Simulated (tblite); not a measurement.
# Geometry relaxation of Si4H11O2 (part 1 of 2)

System: Si4H11O2, multiplicity 2.
Method: GFN2-xTB geometry optimisation, gas phase (tblite 0.8.0).

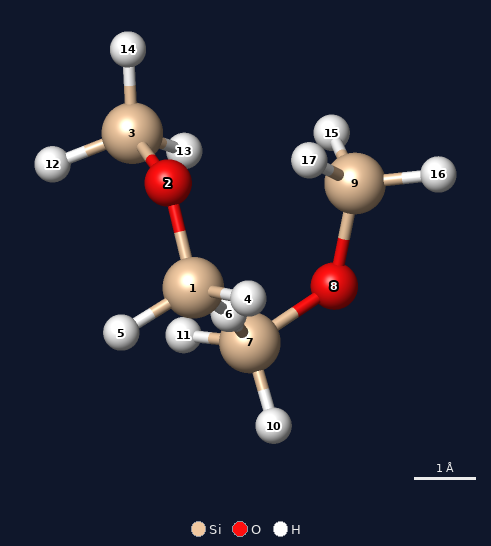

Figure 1. The starting structure (ball-and-stick view, seen at a tilt; atoms are numbered from 1 in the order of the input). Bond lengths as drawn: H–Si 1.40 to 1.45 Å and O–Si 1.78 to 1.79 Å.

**Input file**
```
{"job": {"kind": "relax", "xc": "GFN2-xTB", "basis": "xTB"}, "charge": 0, "multiplicity": 2}
Si     0.851185     0.010859     1.584992
O     -0.925411     0.006700     1.676635
Si    -1.969310    -1.169593     0.839516
H      1.296360     1.325185     1.884187
H      1.358065    -0.884960     2.572555
H      1.291198    -0.365555     0.307153
Si     1.716319    -0.979414    -0.881878
O      1.033278    -0.109118    -2.292500
Si    -0.516508     0.761984    -2.273459
H      3.145384    -0.895582    -0.950121
H      1.305082    -2.331756    -0.915019
H     -1.755789    -2.466334     1.441468
H     -1.602169    -1.245395    -0.530543
H     -3.314660    -0.804812     0.969451
H     -1.505428    -0.046156    -2.969923
H     -0.365545     1.999974    -2.926074
H     -0.948675     0.953260    -0.946944
```

The first line tells a small driver script what to run in tblite; the rest is the geometry in Å.

Run on 1 CPU thread, shared host.

Command:
```bash
OMP_NUM_THREADS=1 python <driver script> task.json out
```

**Log**
```
step      E/eV     max force
  0    -562.81702    7.164
  1    -564.37433    3.909
  2    -565.11657    1.835
  3    -565.27245    0.934
  4    -565.44799    0.725
  5    -565.52099    0.570
  6    -565.57791    0.598
  7    -565.63560    0.671
  8    -565.73292    0.768
  9    -565.83888    0.944
 10    -565.94266    0.935
 11    -566.04086    0.786
 12    -566.13627    0.916
 13    -566.19802    0.713
 14    -566.25067    0.488
 15    -566.28068    0.475
 16    -566.32716    0.622
 17    -566.38337    0.746
 18    -566.43657    0.633
 19    -566.49177    0.568
 20    -566.52321    0.457
 21    -566.53887    0.418
 22    -566.56100    0.527
 23    -566.60596    0.513
 24    -566.63221    0.293
 25    -566.64393    0.187
 26    -566.64728    0.169
 27    -566.65142    0.151
 28    -566.65727    0.182
 29    -566.66220    0.155
 30    -566.66463    0.094
 31    -566.66555    0.067
 32    -566.66624    0.069
 33    -566.66730    0.094
 34    -566.66833    0.077
 35    -566.66887    0.064
 36    -566.66925    0.068
 37    -566.66968    0.058
 38    -566.67012    0.047
 39    -566.67038    0.028
 40    -566.67050    0.022
 41    -566.67060    0.025
 42    -566.67075    0.029
 43    -566.67096    0.039
 44    -566.67121    0.044
 45    -566.67144    0.038
 46    -566.67163    0.033
 47    -566.67179    0.031
 48    -566.67195    0.032
 49    -566.67217    0.043
 50    -566.67256    0.070
 51    -566.67328    0.099
 52    -566.67435    0.116
 53    -566.67539    0.097
 54    -566.67607    0.051
 55    -566.67646    0.042
 56    -566.67676    0.048
 57    -566.67722    0.066
 58    -566.67769    0.066
 59    -566.67822    0.049
 60    -566.67866    0.036
 61    -566.67879    0.027
 62    -566.67890    0.023
 63    -566.67896    0.022
 64    -566.67906    0.022
 65    -566.67920    0.029
 66    -566.67934    0.026
 67    -566.67944    0.023
 68    -566.67950    0.017
 69    -566.67957    0.019
 70    -566.67967    0.028
 71    -566.67985    0.044
 72    -566.68014    0.067
 73    -566.68056    0.079
 74    -566.68106    0.067
 75    -566.68155    0.061
 76    -566.68207    0.046
 77    -566.68261    0.047
 78    -566.68320    0.056
 79    -566.68397    0.068
 80    -566.68503    0.063
 81    -566.68609    0.063
 82    -566.68686    0.061
 83    -566.68706    0.101
 84    -566.68771    0.049
 85    -566.68793    0.033
 86    -566.68827    0.030
 87    -566.68851    0.029
 88    -566.68887    0.033
 89    -566.68918    0.029
 90    -566.68945    0.030
 91    -566.68958    0.028
 92    -566.68966    0.023
 93    -566.68973    0.018
 94    -566.68981    0.020
 95    -566.68989    0.026
 96    -566.68998    0.028
 97    -566.69007    0.026
 98    -566.69016    0.023
 99    -566.69027    0.024
100    -566.69042    0.043
101    -566.69056    0.053
102    -566.69083    0.058
103    -566.69122    0.061
104    -566.69174    0.063
105    -566.69227    0.046
106    -566.69271    0.066
107    -566.69306    0.068
108    -566.69343    0.064
109    -566.69381    0.051
110    -566.69411    0.041
111    -566.69425    0.040
112    -566.69443    0.057
113    -566.69456    0.037
114    -566.69473    0.018
115    -566.69480    0.019
116    -566.69491    0.019
117    -566.69496    0.014
118    -566.69501    0.012
119    -566.69503    0.009
120    -566.69505    0.009
121    -566.69506    0.008
122    -566.69508    0.009
123    -566.69511    0.013
124    -566.69514    0.013
125    -566.69517    0.013
126    -566.69519    0.013
127    -566.69522    0.014
128    -566.69529    0.026
129    -566.69542    0.042
130    -566.69563    0.052
131    -566.69585    0.043
132    -566.69599    0.029
133    -566.69609    0.032
134    -566.69622    0.028
135    -566.69638    0.033
136    -566.69652    0.028
137    -566.69661    0.019
138    -566.69667    0.019
139    -566.69672    0.020
140    -566.69679    0.015
141    -566.69682    0.012
142    -566.69685    0.012
143    -566.69687    0.011
144    -566.69689    0.010
145    -566.69691    0.011
146    -566.69693    0.012
147    -566.69696    0.012
148    -566.69699    0.012
149    -566.69701    0.011
150    -566.69703    0.009
151    -566.69706    0.011
152    -566.69710    0.017
153    -566.69715    0.022
154    -566.69722    0.024
155    -566.69729    0.021
156    -566.69737    0.027
157    -566.69748    0.033
158    -566.69764    0.032
159    -566.69786    0.035
160    -566.69813    0.045
161    -566.69840    0.056
162    -566.69880    0.050
163    -566.69924    0.050
164    -566.69966    0.048
165    -566.69978    0.044
166    -566.70006    0.051
167    -566.70035    0.057
168    -566.70071    0.054
169    -566.70099    0.043
170    -566.70120    0.037
171    -566.70131    0.022
172    -566.70138    0.023
173    -566.70147    0.023
174    -566.70158    0.033
175    -566.70171    0.035
176    -566.70182    0.027
177    -566.70191    0.027
178    -566.70200    0.026
179    -566.70212    0.026
180    -566.70221    0.030
181    -566.70233    0.028
182    -566.70245    0.033
183    -566.70262    0.044
184    -566.70286    0.057
185    -566.70320    0.064
186    -566.70355    0.050
187    -566.70381    0.049
188    -566.70376    0.071
189    -566.70421    0.037
190    -566.70439    0.039
191    -566.70486    0.034
192    -566.70525    0.037
193    -566.70580    0.044
194    -566.70615    0.053
195    -566.70618    0.057
196    -566.70659    0.062
197    -566.70685    0.039
198    -566.70757    0.041
199    -566.70805    0.037
200    -566.70833    0.041
201    -566.70833    0.041
202    -566.71169    0.073
203    -566.71310    0.059
204    -566.71512    0.096
205    -566.71704    0.136
206    -566.71887    0.135
207    -566.72189    0.146
208    -566.72263    0.161
209    -566.71870    0.233
210    -566.72403    0.110
211    -566.72042    0.487
212    -566.72354    0.233
213    -566.72207    0.320
214    -566.72461    0.097
215    -566.72482    0.177
216    -566.72298    0.349
217    -566.72489    0.146
218    -566.72646    0.116
219    -566.72659    0.127
220    -566.72679    0.065
221    -566.72708    0.036
222    -566.72721    0.035
223    -566.72736    0.017
224    -566.72752    0.021
225    -566.72767    0.018
226    -566.72772    0.019
227    -566.72775    0.015
228    -566.72778    0.007
```

**Trajectory as extended XYZ (Å, eV, eV/Å), 27 frames, from step=0 to step=228**
```
17
Properties=species:S:1:pos:R:3:forces:R:3 step=0 energy=-562.81702
Si    0.8512    0.0109    1.5850   -4.4560   1.9710   5.0490
O    -0.9254    0.0067    1.6766    1.5470  -1.9100  -1.6910
Si   -1.9693   -1.1696    0.8395    2.0370   1.1500   1.5300
H     1.2964    1.3252    1.8842   -0.1000   0.7270   0.1260
H     1.3581   -0.8850    2.5726    0.0940  -0.5630   0.2460
H     1.2912   -0.3656    0.3072   -0.2070   0.5360  -0.2480
Si    1.7163   -0.9794   -0.8819    0.6730  -0.6740  -7.1000
O     1.0333   -0.1091   -2.2925   -1.1710  -0.1090   2.7690
Si   -0.5165    0.7620   -2.2735    1.9650  -1.8950  -0.6660
H     3.1454   -0.8956   -0.9501    0.3230   0.2750  -0.1360
H     1.3051   -2.3318   -0.9150   -0.4140  -0.7690  -0.0740
H    -1.7558   -2.4663    1.4415    0.2090  -0.2840   0.3080
H    -1.6022   -1.2454   -0.5305    0.3050  -0.1070  -0.8110
H    -3.3147   -0.8048    0.9695   -1.1480   0.6720   0.3180
H    -1.5054   -0.0462   -2.9699    0.0690  -0.2730  -0.1470
H    -0.3655    2.0000   -2.9261    0.4470   0.9480  -0.5910
H    -0.9487    0.9533   -0.9469   -0.1730   0.3060   1.1160
17
Properties=species:S:1:pos:R:3:forces:R:3 step=9 energy=-565.83888
Si    0.6937    0.1164    1.8741    0.5990   0.0030  -0.2660
O    -0.8888   -0.1550    1.6340   -0.5830  -0.4540  -0.3400
Si   -1.9182   -1.2148    0.8613    0.3320   0.4450   0.4100
H     1.0673    1.5523    2.0161   -0.4710  -0.6890   0.1860
H     1.2535   -0.9584    2.7333   -0.2570   0.5810  -0.0660
H     1.2721   -0.3412    0.3872    0.0790   0.0780   0.4540
Si    1.8037   -1.1339   -1.3055    0.3420  -0.4180   0.3260
O     0.9128   -0.1162   -2.1873   -0.7460   0.5420  -0.2030
Si   -0.5011    0.7611   -2.2629    0.6030  -0.2480  -0.0880
H     3.2264   -0.7802   -1.2133   -0.5660  -0.1660  -0.3180
H     1.2088   -2.4617   -1.1059    0.2970   0.4020  -0.2950
H    -1.7029   -2.5045    1.5519   -0.1210   0.2160  -0.1640
H    -1.5803   -1.3100   -0.5793   -0.1380  -0.0800   0.4450
H    -3.2533   -0.6121    1.0988    0.4330  -0.1510  -0.0470
H    -1.4073   -0.1408   -3.0182    0.1610   0.2890   0.2150
H    -0.1532    1.9925   -3.0094   -0.0090  -0.3720   0.1700
H    -0.9398    1.0659   -0.8854    0.0430   0.0220  -0.4200
17
Properties=species:S:1:pos:R:3:forces:R:3 step=18 energy=-566.43657
Si    0.6793    0.1355    1.9562    0.5000  -0.2020  -0.2010
O    -0.8441   -0.2272    1.5984   -0.1900  -0.1680  -0.0640
Si   -1.9073   -1.2631    0.9698    0.1620   0.0160  -0.0460
H     0.4945    1.5214    2.3360    0.2130   0.2120   0.0500
H     1.0757   -0.7351    3.0687    0.0540   0.0980  -0.0260
H     1.4610   -0.2515    0.6982   -0.1100   0.2420   0.5280
Si    1.8531   -1.2533   -1.4335    0.3340  -0.5110   0.1490
O     0.8846   -0.1497   -2.0905   -0.2850   0.2370  -0.0660
Si   -0.4168    0.7813   -2.3086    0.0290  -0.1260   0.0310
H     3.1672   -0.7629   -1.8731   -0.2490  -0.3850  -0.0100
H     1.2557   -2.5975   -1.6367    0.3710   0.5040  -0.0890
H    -1.7543   -2.5492    1.6410   -0.1180  -0.0460   0.1210
H    -1.6216   -1.4565   -0.4427   -0.0220  -0.0170  -0.1780
H    -3.0728   -0.4588    1.2432   -0.5160  -0.1000  -0.0070
H    -1.3519   -0.0916   -3.0139   -0.1150   0.0850  -0.0730
H     0.1325    1.8732   -3.0918   -0.0290   0.1580  -0.1650
H    -0.9415    1.2442   -1.0313   -0.0280   0.0030   0.0450
17
Properties=species:S:1:pos:R:3:forces:R:3 step=27 energy=-566.65142
Si    0.6578    0.1868    2.0815    0.0940  -0.1040   0.0320
O    -0.7873   -0.3240    1.5704   -0.0380   0.0650   0.0540
Si   -1.9470   -1.2810    0.9799    0.0780  -0.0750  -0.0190
H     0.4336    1.5796    2.4681    0.0350  -0.0390  -0.0620
H     1.0687   -0.6293    3.2295   -0.0870   0.0400   0.0260
H     1.5890   -0.0832    0.9806    0.0500   0.1370  -0.0310
Si    1.9128   -1.3062   -1.5391    0.0540  -0.1400  -0.0110
O     0.8425   -0.1681   -1.9736    0.0140  -0.0090  -0.0040
Si   -0.3915    0.8036   -2.3400   -0.1010  -0.0410   0.0560
H     3.1792   -0.9509   -2.1707   -0.0530   0.0320   0.0000
H     1.3942   -2.6185   -1.9186   -0.0180   0.0940   0.0170
H    -1.8642   -2.5385    1.7225   -0.0570  -0.0410   0.0210
H    -1.6640   -1.5083   -0.4372   -0.0740   0.0400   0.0300
H    -3.1860   -0.5557    1.2595    0.0150  -0.0250  -0.0590
H    -1.3865   -0.0044   -3.0558    0.0670   0.0400  -0.0160
H     0.1876    1.8491   -3.1840   -0.0220  -0.0110   0.0140
H    -0.9455    1.3081   -1.0835    0.0430   0.0360  -0.0500
17
Properties=species:S:1:pos:R:3:forces:R:3 step=36 energy=-566.66925
Si    0.6610    0.1842    2.1067    0.0070   0.0090   0.0110
O    -0.7752   -0.3451    1.5844    0.0070   0.0010   0.0060
Si   -1.9373   -1.3009    0.9947   -0.0030  -0.0120  -0.0170
H     0.4303    1.5828    2.4622   -0.0090   0.0060  -0.0010
H     1.0198   -0.6158    3.2804   -0.0070   0.0120  -0.0160
H     1.6268    0.0005    1.0223    0.0270  -0.0070  -0.0090
Si    1.9258   -1.3312   -1.5776   -0.0070  -0.0120  -0.0150
O     0.8327   -0.1865   -1.9398    0.0080  -0.0070   0.0160
Si   -0.3850    0.7972   -2.3335   -0.0030  -0.0080   0.0100
H     3.1684   -0.9423   -2.2386   -0.0670  -0.0050   0.0100
H     1.3761   -2.6236   -1.9729    0.0100   0.0440   0.0050
H    -1.8920   -2.5575    1.7441   -0.0020  -0.0100  -0.0070
H    -1.6878   -1.5088   -0.4282    0.0180  -0.0170  -0.0080
H    -3.1779   -0.5695    1.2412   -0.0150   0.0120   0.0110
H    -1.3656    0.0003   -3.0765    0.0160   0.0090   0.0230
H     0.2021    1.8313   -3.1865    0.0130  -0.0020   0.0030
H    -0.9288    1.3443   -1.0929    0.0080  -0.0140  -0.0210
17
Properties=species:S:1:pos:R:3:forces:R:3 step=45 energy=-566.67144
Si    0.6579    0.1947    2.1190    0.0000  -0.0170  -0.0260
O    -0.7605   -0.3628    1.5790   -0.0010  -0.0110  -0.0140
Si   -1.9327   -1.3089    0.9937   -0.0090  -0.0140  -0.0070
H     0.3994    1.5897    2.4632   -0.0080   0.0360   0.0070
H     1.0030   -0.5975    3.2993    0.0130  -0.0030   0.0220
H     1.6494    0.0240    1.0565    0.0120  -0.0060  -0.0130
Si    1.9214   -1.3448   -1.5935   -0.0150   0.0060  -0.0110
O     0.8246   -0.1899   -1.9013   -0.0080  -0.0030   0.0220
Si   -0.3747    0.7996   -2.3316   -0.0020  -0.0060   0.0150
H     3.1342   -0.9323   -2.2890    0.0080  -0.0130   0.0050
H     1.3622   -2.6244   -2.0112   -0.0020   0.0070   0.0080
H    -1.9057   -2.5660    1.7452    0.0100   0.0050  -0.0070
H    -1.6803   -1.5311   -0.4277    0.0020   0.0060   0.0140
H    -3.1661   -0.5653    1.2491    0.0050  -0.0020  -0.0180
H    -1.3533   -0.0011   -3.0730    0.0130   0.0220   0.0100
H     0.2375    1.8168   -3.1891   -0.0110  -0.0130   0.0110
H    -0.9227    1.3584   -1.0991   -0.0060   0.0060  -0.0190
17
Properties=species:S:1:pos:R:3:forces:R:3 step=54 energy=-566.67607
Si    0.6725    0.2077    2.0884   -0.0160  -0.0050   0.0040
O    -0.7210   -0.3987    1.5362   -0.0140  -0.0360   0.0220
Si   -1.9069   -1.3338    0.9610   -0.0050  -0.0050  -0.0190
H     0.3711    1.6043    2.3980    0.0080   0.0110  -0.0120
H     1.0218   -0.5400    3.2974   -0.0140  -0.0070   0.0150
H     1.6911    0.0256    1.0555    0.0120   0.0100  -0.0180
Si    1.8870   -1.3588   -1.5699   -0.0240   0.0100   0.0190
O     0.7846   -0.1820   -1.7450   -0.0020  -0.0040  -0.0130
Si   -0.3719    0.8091   -2.2798    0.0200   0.0050  -0.0100
H     3.0738   -0.9333   -2.3031   -0.0140  -0.0250  -0.0040
H     1.2841   -2.6134   -2.0027    0.0200   0.0090  -0.0060
H    -1.9086   -2.5896    1.7178    0.0260   0.0400  -0.0010
H    -1.6428   -1.5690   -0.4556   -0.0150  -0.0050   0.0050
H    -3.1377   -0.5755    1.1954    0.0340  -0.0110  -0.0120
H    -1.3302    0.0181   -3.0519   -0.0310  -0.0400   0.0050
H     0.2852    1.7746   -3.1615    0.0220   0.0310   0.0220
H    -0.9586    1.4139   -1.0908   -0.0070   0.0220   0.0030
17
Properties=species:S:1:pos:R:3:forces:R:3 step=63 energy=-566.67896
Si    0.6808    0.2104    2.0700   -0.0130  -0.0070  -0.0030
O    -0.7026   -0.4284    1.5297    0.0080   0.0030  -0.0080
Si   -1.8909   -1.3474    0.9362    0.0100  -0.0040   0.0030
H     0.3694    1.6115    2.3493   -0.0010   0.0080  -0.0040
H     1.0234   -0.5156    3.2945    0.0020   0.0060   0.0060
H     1.7065    0.0277    1.0424   -0.0010  -0.0020   0.0130
Si    1.8603   -1.3594   -1.5404   -0.0090  -0.0010  -0.0170
O     0.7613   -0.1755   -1.6824    0.0120  -0.0100  -0.0160
Si   -0.3748    0.8167   -2.2585    0.0010   0.0000   0.0090
H     3.0370   -0.9457   -2.2974   -0.0100  -0.0050   0.0100
H     1.2516   -2.6052   -1.9899    0.0020  -0.0050   0.0080
H    -1.8917   -2.5930    1.7069   -0.0020   0.0020  -0.0110
H    -1.6304   -1.5896   -0.4800   -0.0020  -0.0060   0.0160
H    -3.1163   -0.5788    1.1584    0.0100  -0.0050  -0.0060
H    -1.3257    0.0125   -3.0296   -0.0010   0.0060   0.0030
H     0.3133    1.7710   -3.1286    0.0020   0.0130  -0.0050
H    -0.9780    1.4481   -1.0910   -0.0080   0.0060   0.0020
17
Properties=species:S:1:pos:R:3:forces:R:3 step=72 energy=-566.68014
Si    0.6836    0.2127    2.0658   -0.0130   0.0060  -0.0030
O    -0.6933   -0.4334    1.5171    0.0180  -0.0050   0.0100
Si   -1.8802   -1.3560    0.9266    0.0100  -0.0010  -0.0010
H     0.3684    1.6167    2.3261   -0.0030   0.0040  -0.0050
H     1.0274   -0.4928    3.3023   -0.0200  -0.0010   0.0000
H     1.7148    0.0168    1.0473    0.0130   0.0000  -0.0020
Si    1.8461   -1.3681   -1.5301   -0.0470   0.0480   0.0040
O     0.7608   -0.1727   -1.6980   -0.0060  -0.0150  -0.0060
Si   -0.3800    0.8285   -2.2514    0.0310  -0.0020   0.0000
H     3.0301   -0.9641   -2.2775    0.0160  -0.0040  -0.0060
H     1.2382   -2.6173   -1.9687   -0.0130  -0.0050  -0.0010
H    -1.8814   -2.5999    1.6988   -0.0020  -0.0020   0.0050
H    -1.6223   -1.6079   -0.4873    0.0120  -0.0040  -0.0060
H    -3.1047   -0.5850    1.1392   -0.0050  -0.0010   0.0060
H    -1.3365    0.0287   -3.0206    0.0050   0.0140  -0.0020
H     0.3110    1.7902   -3.1137   -0.0160  -0.0090   0.0060
H    -0.9886    1.4625   -1.0862    0.0210  -0.0220   0.0010
17
Properties=species:S:1:pos:R:3:forces:R:3 step=81 energy=-566.68609
Si    0.7026    0.2518    2.0353   -0.0120  -0.0050   0.0190
O    -0.5740   -0.5393    1.4402   -0.0090  -0.0020  -0.0040
Si   -1.7872   -1.4336    0.8630   -0.0140  -0.0290  -0.0180
H     0.3175    1.6578    2.1393   -0.0170   0.0280  -0.0420
H     0.9433   -0.3020    3.3667    0.0100  -0.0320   0.0410
H     1.8317    0.0085    1.1383   -0.0030   0.0040  -0.0140
Si    1.7269   -1.4100   -1.4762   -0.0320   0.0210  -0.0490
O     0.6993   -0.1725   -1.6972    0.0600  -0.0200   0.0020
Si   -0.3898    0.9031   -2.2077    0.0290  -0.0230   0.0140
H     2.9329   -1.0781   -2.2287   -0.0170  -0.0130   0.0140
H     1.0680   -2.6459   -1.8883    0.0110   0.0460   0.0080
H    -1.8443   -2.6538    1.6671    0.0220  -0.0160   0.0480
H    -1.5165   -1.7472   -0.5344    0.0180   0.0120  -0.0330
H    -3.0045   -0.6407    1.0240   -0.0130   0.0390   0.0140
H    -1.3759    0.1698   -3.0001   -0.0410  -0.0010  -0.0300
H     0.3315    1.8732   -3.0329    0.0170  -0.0110  -0.0020
H    -0.9681    1.5182   -1.0191   -0.0090   0.0020   0.0310
17
Properties=species:S:1:pos:R:3:forces:R:3 step=90 energy=-566.68945
Si    0.6918    0.2612    2.0496   -0.0140   0.0120   0.0010
O    -0.5392   -0.5755    1.4228    0.0140  -0.0010   0.0170
Si   -1.7638   -1.4620    0.8579    0.0110   0.0060   0.0000
H     0.2766    1.6643    2.0784    0.0030  -0.0100  -0.0080
H     0.8921   -0.2509    3.4073   -0.0020   0.0070  -0.0130
H     1.8527    0.0156    1.1947    0.0040  -0.0030  -0.0020
Si    1.7018   -1.4218   -1.4871    0.0040  -0.0230  -0.0180
O     0.7049   -0.1702   -1.7474    0.0060   0.0040   0.0050
Si   -0.3886    0.9219   -2.2064   -0.0040   0.0110   0.0000
H     2.9181   -1.1263   -2.2346    0.0150  -0.0010   0.0010
H     1.0232   -2.6484   -1.8893   -0.0030   0.0140   0.0030
H    -1.8213   -2.6662    1.6881   -0.0050   0.0000   0.0030
H    -1.4821   -1.7806   -0.5374   -0.0120  -0.0080  -0.0050
H    -2.9664   -0.6435    1.0118   -0.0200  -0.0060   0.0030
H    -1.4029    0.2342   -3.0085   -0.0010  -0.0110   0.0090
H     0.3390    1.8971   -3.0191    0.0090   0.0120   0.0000
H    -0.9426    1.5103   -0.9912   -0.0040  -0.0020   0.0050
```

The GFN2-xTB geometry optimisation behind this (17 atoms in its input) needed 10 s of wall time on one thread of Arm Neoverse N1. The machine was shared with other jobs.
